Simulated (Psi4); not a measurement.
**Run report: SnH$_{3}$O, field calculation**

The run: field calculation of SnH$_{3}$O, multiplicity 2, SMILES [OH][SnH2]. Method and program: HF/LANL2DZ, UHF, dispersion D3M(BJ), core potentials LANL2DZ, in an applied electric field (Psi4 1.11).

The geometry comes from this level: PBE0-D4/def2-TZVP.

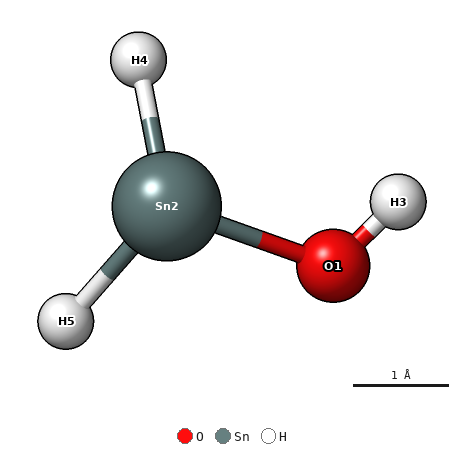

Fig. 1: The structure (ball-and-stick view, seen on its broad side; atoms are numbered from 1 in the order of the input). Sticks mark near contacts. Bond lengths as drawn: H–O 0.96 Å, H–Sn 1.72 to 1.73 Å and O–Sn 1.98 Å.

Key numbers:

| quantity | value |
| --- | --- |
| outcome | converged |
| total energy | −79.871420 hartree |
| dispersion energy | −0.062883 hartree |
| basis functions | 23 |
| ⟨S²⟩ | 0.755 |
| dipole moment | 3.31 D |
| hardware | 1 thread of Intel Xeon @ 2.50GHz (Skylake/Cascade Lake), 192 GiB of memory available, shared host |
| wall time | 6 s |
| peak memory | 0.21 GiB |

Input (input.in):
```
memory 1.6 GB

molecule m {
  0 2
  O
  Sn 1 r2
  H 1 r3 2 a3
  H 2 r4 1 a4 3 d4
  H 2 r5 4 a5 1 d5

  r2 = 1.976201
  r3 = 0.960227
  a3 = 113.25808
  r4 = 1.734796
  a4 = 106.85405
  d4 = 47.40767
  r5 = 1.722343
  a5 = 111.65537
  d5 = -110.60594
  units angstrom
  symmetry c1
  no_reorient
  no_com
}

set {
  basis          LANL2DZ
  reference      uhf
  scf_type       disk_df
  perturb_h      true
  perturb_with   dipole
  perturb_dipole [0.01, 0.0, 0.0]
}

result = energy('hf-d3mbj2b')
```

Launched with:
```bash
psi4 input.in input.out -n 1
```

Log:
```
Psi4 1.11 release

   => Loading Basis Set <=

    Name: LANL2DZ
    Role: ORBITAL
    Keyword: BASIS

    !!!  WARNING: ECP capability is in beta. Please check occupations closely.  !!!

   => HF-D3M(BJ): Empirical Dispersion <=

        s6 =       1.000000
        s8 =       0.713190
        a1 =       0.079541
        a2 =       3.627854

         ---------------------------------------------------------
                                   SCF
                              UHF Reference
                        1 Threads,   1525 MiB Core
         ---------------------------------------------------------

  ==> Geometry <==

    Molecular point group: c1
    Full point group: C1

    Geometry (in Angstrom), charge = 0, multiplicity = 2:

       Center              X                  Y                   Z               Mass
    ------------   -----------------  -----------------  -----------------  -----------------
         O            0.012102828360    -0.002760670047    -1.737803109032    15.994914619570
         SN           0.012102828360    -0.002760670047     0.238397890968   119.902201630000
         H            0.012102828360     0.879433994798    -2.116971231174     1.007825032230
         H           -1.210175085679     1.120879548653     0.741375545927     1.007825032230
         H           -0.433897003241    -1.628059346296     0.593297556847     1.007825032230

  Running in c1 symmetry.

  Rotational constants: A =      2.67220  B =      0.27124  C =      0.25762 [cm^-1]
  Rotational constants: A =  80110.44376  B =   8131.61500  C =   7723.16826 [MHz]
  Nuclear repulsion =   19.627694423865176

  Charge       = 0
  Multiplicity = 2
  Electrons    = 15
  Nalpha       = 8
  Nbeta        = 7

  ==> Algorithm <==

  SCF Algorithm Type is DISK_DF.
  DIIS enabled.
  MOM disabled.
  Fractional occupation disabled.
  Guess Type is SAD.
  Energy threshold   = 1.00e-06
  Density threshold  = 1.00e-06
  Integral threshold = 1.00e-12

  ==> Primary Basis <==

  Basis Set: LANL2DZ
    Blend: LANL2DZ
    Number of shells: 15
    Number of basis functions: 23
    Number of Cartesian functions: 23
    Spherical Harmonics?: false
    Max angular momentum: 1

  Core potential: LANL2DZ
    Number of shells: 4
    Number of ECP primitives: 20
    Number of ECP core electrons: 46
    Max angular momentum: 3

   => Loading Basis Set <=

    Name: (LANL2DZ AUX)
    Role: JKFIT
    Keyword: DF_BASIS_SCF

  ==> Integral Setup <==

  ==> DiskDFJK: Density-Fitted J/K Matrices <==

    J tasked:                  Yes
    K tasked:                  Yes
    wK tasked:                  No
    Integrals threads:           1
    Memory [MiB]:             1144
    Algorithm:                Core
    Integral Cache:           NONE
    Schwarz Cutoff:          1E-12
    Fitting Condition:       1E-10

   => Auxiliary Basis Set <=

  Basis Set: (LANL2DZ AUX)
    Blend: DEF2-UNIVERSAL-JKFIT
    Number of shells: 89
    Number of basis functions: 462
    Number of Cartesian functions: 462
    Spherical Harmonics?: false
    Max angular momentum: 5

  Perturbing V by 0.010000 mu(x).
  Minimum eigenvalue in the overlap matrix is 6.0593417374E-02.
  Reciprocal condition number of the overlap matrix is 1.7612557939E-02.
    Using symmetric orthogonalization.

  ==> Pre-Iterations <==

  SCF Guess: Superposition of Atomic Densities via on-the-fly atomic UHF (no occupation information).

   -------------------------
    Irrep   Nso     Nmo
   -------------------------
     A         23      23
   -------------------------
    Total      23      23
   -------------------------

  ==> Iterations <==

                           Total Energy        Delta E     RMS |[F,P]|

   @DF-UHF iter SAD:   -78.88112013780986   -7.88811e+01   0.00000e+00
   @DF-UHF iter   1:   -79.75757228466694   -8.76452e-01   2.03526e-02 ADIIS/DIIS
   @DF-UHF iter   2:   -79.81322204960924   -5.56498e-02   1.63350e-02 ADIIS/DIIS
   @DF-UHF iter   3:   -79.86991962551120   -5.66976e-02   1.44303e-03 ADIIS/DIIS
   @DF-UHF iter   4:   -79.87125494139417   -1.33532e-03   3.01171e-04 ADIIS/DIIS
   @DF-UHF iter   5:   -79.87139055773551   -1.35616e-04   1.13346e-04 ADIIS/DIIS
   @DF-UHF iter   6:   -79.87141280222163   -2.22445e-05   5.55985e-05 DIIS
   @DF-UHF iter   7:   -79.87141917489711   -6.37268e-06   2.09138e-05 DIIS
   @DF-UHF iter   8:   -79.87142010362932   -9.28732e-07   8.11573e-06 DIIS
   @DF-UHF iter   9:   -79.87142024680864   -1.43179e-07   2.56316e-06 DIIS
   @DF-UHF iter  10:   -79.87142025701709   -1.02085e-08   9.45409e-07 DIIS
  Energy and wave function converged.

  ==> Post-Iterations <==

   @Spin Contamination Metric:   4.535277220E-03
   @S^2 Expected:                7.500000000E-01
   @S^2 Observed:                7.545352772E-01
   @S   Expected:                5.000000000E-01
   @S   Observed:                5.000000000E-01

    Orbital Energies [Eh]
    ---------------------

    Alpha Occupied:

       1A    -20.524410     2A     -1.292369     3A     -0.689260
       4A     -0.595139     5A     -0.500636     6A     -0.484761
       7A     -0.451047     8A     -0.329760

    Alpha Virtual:

       9A      0.080992    10A      0.140161    11A      0.182451
      12A      0.285043    13A      0.322686    14A      0.340786
      15A      0.418573    16A      0.919896    17A      0.958975
      18A      1.047759    19A      1.187405    20A      1.248790
      21A      1.292266    22A      1.733733    23A     12.069042

    Beta Occupied:

       1A    -20.519299     2A     -1.277764     3A     -0.660797
       4A     -0.569277     5A     -0.471441     6A     -0.455364
       7A     -0.421364

    Beta Virtual:

       8A     -0.004293     9A      0.101741    10A      0.169400
      11A      0.203719    12A      0.296395    13A      0.355040
      14A      0.358284    15A      0.437267    16A      0.938227
      17A      0.964825    18A      1.052650    19A      1.206417
      20A      1.262765    21A      1.303120    22A      1.740553
      23A     12.074304

    Final Occupation by Irrep:
              A
    DOCC [     7 ]
    SOCC [     1 ]
    NA   [     8 ]
    NB   [     7 ]

  @DF-UHF Final Energy:   -79.87142025701709

   => Energetics <=

    Nuclear Repulsion Energy =             19.6276944238651758
    One-Electron Energy =                -149.6297612829210948
    Two-Electron Energy =                  50.1935295910567660
    Total Energy =                        -79.8714202570170926

  UHF NO Occupations:
  HONO-2 :    6  A 1.9992438
  HONO-1 :    7  A 1.9989274
  HONO-0 :    8  A 1.0000000
  LUNO+0 :    9  A 0.0010726
  LUNO+1 :   10  A 0.0007562
  LUNO+2 :   11  A 0.0003798
  LUNO+3 :   12  A 0.0000388

Computation Completed

Properties will be evaluated at   0.000000,   0.000000,   0.000000 [a0]

Properties computed using the SCF density matrix

 Multipole Moments:

 ------------------------------------------------------------------------------------
     Multipole            Electronic (a.u.)      Nuclear  (a.u.)        Total (a.u.)
 ------------------------------------------------------------------------------------

 L = 1.  Multiply by 2.5417464519 to convert [e a0] to [Debye]
 Dipole X            :          2.9839540           -2.8095226            0.1744314
 Dipole Y            :          0.2027266            0.6408556            0.8435822
 Dipole Z            :         26.9247847          -25.9480778            0.9767069
 Magnitude           :                                                    1.3023108

 ------------------------------------------------------------------------------------

	total time  =          3 seconds =       0.05 minutes

    Psi4 run time: 0:00:03.56
```
